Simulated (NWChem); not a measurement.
# SiO2: energy and gradient calculation

System: SiO2, SMILES O=[Si]=O.
Method: PBE/cc-pVTZ, RKS (NWChem 7.3.0).

The geometry comes from this level: PBE0-D4/def2-TZVP.

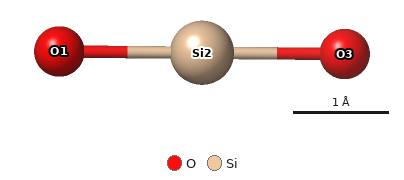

*The input geometry (ball-and-stick view, seen on its broad side; atoms are numbered from 1 in the order of the input).*

Bond lengths as drawn: O–Si 1.51 Å.

### The input
```
start o2si
memory 2200 mb

geometry units au noautosym nocenter noautoz
  O    1.31851861   2.32360724   0.98031432
  Si  -0.00001890   0.00000000   0.00000000
  O   -1.31851861  -2.32362614  -0.98031432
end

basis "ao basis" spherical bse
  * library cc-pVTZ
end

dft
  xc xpbe96 cpbe96
  grid fine
  convergence energy 1e-08
  iterations 100
  mulliken
  print low
end

task dft gradient
```

Hardware: 1 thread of Intel Xeon @ 2.50GHz (Skylake/Cascade Lake), 12 GiB of memory available, shared host.

Launch command:
```bash
nwchem o2si.nw > o2si.out
```

### What the program printed
```
Northwest Computational Chemistry Package (NWChem) 7.3.0
             --------------------------------------------------------

           Job information
           ---------------

    nwchem branch   = 7.3.0
    use scalapack   = T
    input           = o2si.nw
    prefix          = o2si.
    data base       = ./o2si.db
    status          = startup
    nproc           =        1

           Memory information
           ------------------

    heap     =     72089600 doubles =      550.0 Mbytes
    stack    =     72089597 doubles =      550.0 Mbytes
    global   =    144179200 doubles =     1100.0 Mbytes (distinct from heap & stack)
    total    =    288358397 doubles =     2200.0 Mbytes
    verify   = yes
    hardfail = no

           Directory information
           ---------------------

  0 permanent = .
  0 scratch   = .

                                NWChem Input Module
                                -------------------

                             Geometry "geometry" -> ""
                             -------------------------

 Output coordinates in a.u. (scale by  1.000000000 to convert to a.u.)

  No.       Tag          Charge          X              Y              Z
 ---- ---------------- ---------- -------------- -------------- --------------
    1 O                    8.0000     1.31851861     2.32360724     0.98031432
    2 Si                  14.0000    -0.00001890     0.00000000     0.00000000
    3 O                    8.0000    -1.31851861    -2.32362614    -0.98031432

      Atomic Mass
      -----------

      O                 15.994910
      Si                27.976930

 Effective nuclear repulsion energy (a.u.)      89.9564390581

            Nuclear Dipole moment (a.u.)
            ----------------------------
        X                 Y               Z
 ---------------- ---------------- ----------------
    -0.0002646000    -0.0001512000     0.0000000000

            XYZ format geometry
            -------------------
     3
 geometry
 O                     0.69773005     1.22960009     0.51876004
 Si                   -0.00001000     0.00000000     0.00000000
 O                    -0.69773005    -1.22961009    -0.51876004

 ==============================================================================
                                internuclear distances
 ------------------------------------------------------------------------------
       center one      |      center two      | atomic units |       a.u.
 ------------------------------------------------------------------------------
    2 Si               |   1 O                |     2.84582  |     2.84582
    3 O                |   2 Si               |     2.84582  |     2.84582
 ------------------------------------------------------------------------------
                         number of included internuclear distances:          2
 ==============================================================================

 ==============================================================================
                                 internuclear angles
 ------------------------------------------------------------------------------
        center 1       |       center 2       |       center 3       |  degrees
 ------------------------------------------------------------------------------
    1 O                |   2 Si               |   3 O                |   180.00
 ------------------------------------------------------------------------------
                            number of included internuclear angles:          1
 ==============================================================================

 Summary of "ao basis" -> "" (spherical)
 ------------------------------------------------------------------------------
       Tag                 Description            Shells   Functions and Types
 ---------------- ------------------------------  ------  ---------------------
 *                          cc-pVTZ                   on all atoms

  pbe96 is a nonlocal functional; adding pw91lda local functional.

                                 NWChem DFT Module
                                 -----------------

                      Basis "ao basis" -> "ao basis" (spherical)
                      -----
  [basis functions not shown]

 Summary of "ao basis" -> "ao basis" (spherical)
 ------------------------------------------------------------------------------
       Tag                 Description            Shells   Functions and Types
 ---------------- ------------------------------  ------  ---------------------
 O                          cc-pVTZ                 10       30   4s3p2d1f
 Si                         cc-pVTZ                 12       34   5s4p2d1f

  Caching 1-el integrals
   Time after variat. SCF:      1.9

     ---------------------------------------------
      Total Density - Mulliken Population Analysis
     ---------------------------------------------

    Atom       Charge   Shell Charges
 -----------   ------   -------------------------------------------------------
    1 O    8     8.92   1.95  0.25  1.07  0.55  1.37  2.35  1.36  0.00  0.01  0.00
    2 Si  14    12.17   2.00  1.93  0.15  0.63  0.10  5.50  0.56  0.72  0.22  0.18  0.09  0.09
    3 O    8     8.92   1.95  0.25  1.07  0.55  1.37  2.35  1.36  0.00  0.01  0.00
   Time prior to 1st pass:      1.9

           Memory utilization after 1st SCF pass:
           Heap Space remaining (MW):       37.62            37621240
          Stack Space remaining (MW):       72.09            72088972

   convergence    iter        energy       DeltaE   RMS-Dens  Diis-err    time
 ---------------- ----- ----------------- --------- --------- ---------  ------
 d= 0,ls=0.0,diis     1   -439.5201070313 -5.29D+02  1.83D-02  1.69D+00     5.5
 d= 0,ls=0.0,diis     2   -438.0785454854  1.44D+00  1.32D-02  1.46D+01     9.1
 d= 0,ls=0.0,diis     3   -439.7214046839 -1.64D+00  7.49D-04  1.98D-02    12.7
 d= 0,ls=0.0,diis     4   -439.7226741537 -1.27D-03  3.53D-04  3.33D-03    16.1
 d= 0,ls=0.0,diis     5   -439.7229938875 -3.20D-04  4.60D-05  8.33D-05    19.6
  Resetting Diis
 d= 0,ls=0.0,diis     6   -439.7230003394 -6.45D-06  7.78D-06  4.35D-06    23.1
 d= 0,ls=0.0,diis     7   -439.7230006884 -3.49D-07  1.23D-05  5.42D-07    26.6
 d= 0,ls=0.0,diis     8   -439.7229997550  9.33D-07  9.96D-06  9.78D-06    30.1
 d= 0,ls=0.0,diis     9   -439.7230007408 -9.86D-07  6.58D-07  3.83D-08    34.3
 d= 0,ls=0.0,diis    10   -439.7230007447 -3.91D-09  1.50D-07  8.25D-10    37.9

         Total DFT energy =     -439.723000744746
      One electron energy =     -787.135617900237
           Coulomb energy =      295.245412394719
    Exchange-Corr. energy =      -37.789234297301
 Nuclear repulsion energy =       89.956439058073

 Numeric. integr. density =       29.999999918399

     Total iterative time =     36.0s

     ---------------------------------------------
      Total Density - Mulliken Population Analysis
     ---------------------------------------------

    Atom       Charge   Shell Charges
 -----------   ------   -------------------------------------------------------
    1 O    8     8.33   1.94  0.26  1.02  0.55  1.26  2.00  1.27  0.00  0.02  0.00
    2 Si  14    13.34   2.00  1.86  0.25  0.74  0.05  5.53  0.63  1.21  0.40  0.27  0.31  0.09
    3 O    8     8.33   1.94  0.26  1.02  0.55  1.26  2.00  1.27  0.00  0.02  0.00

     -------------------------------------------
      Total Density - Lowdin Population Analysis
     -------------------------------------------

    Atom       Charge   Shell Charges
 -----------   ------   -------------------------------------------------------
    1 O    8     8.01   1.59  0.52  0.86  0.50  1.22  1.94  1.33  0.00  0.03  0.00
    2 Si  14    13.99   1.99  1.39  0.50  0.66  0.22  4.81  1.18  1.27  0.64  0.31  0.73  0.29
    3 O    8     8.01   1.59  0.52  0.86  0.50  1.22  1.94  1.33  0.00  0.03  0.00

                         DFT ENERGY GRADIENTS

    atom               coordinates                        gradient
                 x          y          z           x          y          z
   1 O       1.318519   2.323607   0.980314   -0.014246  -0.025105  -0.010592
   2 Si     -0.000019   0.000000   0.000000   -0.000001  -0.000001  -0.000000
   3 O      -1.318519  -2.323626  -0.980314    0.014247   0.025106   0.010592

 Task  times  cpu:       51.2s     wall:       51.2s
 Total times  cpu:       51.2s     wall:       51.2s
```

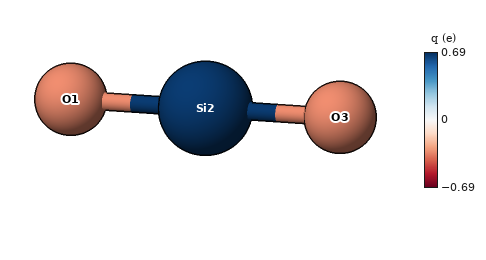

*Mulliken charges, as the colour of each atom (ball-and-stick view, seen at a tilt; atoms are numbered from 1 in the order of the input).*

By element: O −0.33 and Si +0.66 e.

### Key numbers

| quantity | value |
| --- | --- |
| outcome | converged |
| total energy | −439.723001 hartree |
| largest force | 1.581 eV/Å |
| wall time | 52 s |
| peak memory | 0.13 GiB |
